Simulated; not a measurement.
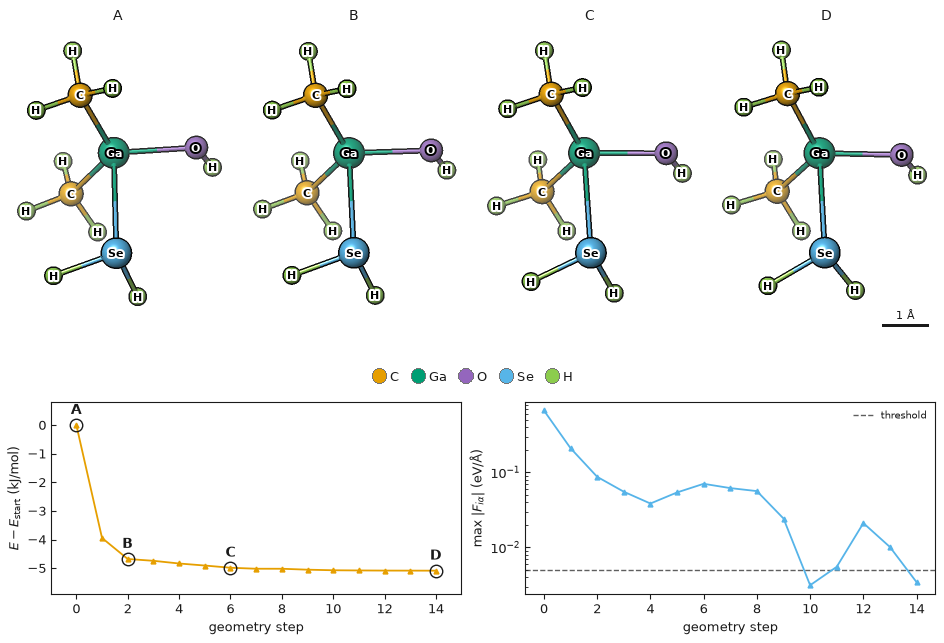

Frames of a relaxation of C₂H₉GaOSe, marked on the history of the run. The picture is a ball-and-stick view, seen from a free direction.

The start comes from PBE-D4/def2-SVP.

All numbers below come from an electronic-structure code, RKS PBE0-D4/def2-TZVP. (force threshold 0.005 eV/Å; at most 150 steps)

Describe the path.

Answer. The largest move after the best rigid fit is that of an H atom, 0.27 Å. By element the largest moves are H 0.27 Å, O 0.18 Å, C 0.07 Å, Ga 0.05 Å, Se 0.02 Å. Some distances before and after: Ga–Se 2.888 → 2.870 Å, H–Se 1.484 → 1.466 Å, C–H 1.109 → 1.092 Å, H–O 0.974 → 0.958 Å. Among the angles between lasting bonds that change: O–Ga–Se 93.4° → 87.5°, Ga–Se–H 100.3° → 105.5°, C–Ga–Se 98.0° → 100.6°. The energy falls by 5.09 kJ/mol in 14 geometry steps. The largest force component goes from 0.67 to 0.0034 eV/Å. The forces were under the threshold at step 10 (counted from 0), but the run went on from there. From step 0 to 2: an H atom moves most (0.07 Å), energy −4.68 kJ/mol. From step 2 to 6: an H atom moves most (0.17 Å), energy −0.31 kJ/mol. From step 6 to 14: an H atom moves most (0.15 Å), energy −0.10 kJ/mol.

Run time: the PBE0-D4/def2-TZVP relaxation behind this (14 atoms in its input) took 94 s on 4 threads of Arm Neoverse V2. The command was `dft run in.yaml --threads 4 --pin off --events-out ev --progress --plain --max-ram 11315MiB`. The host was shared, and the program was a development build.
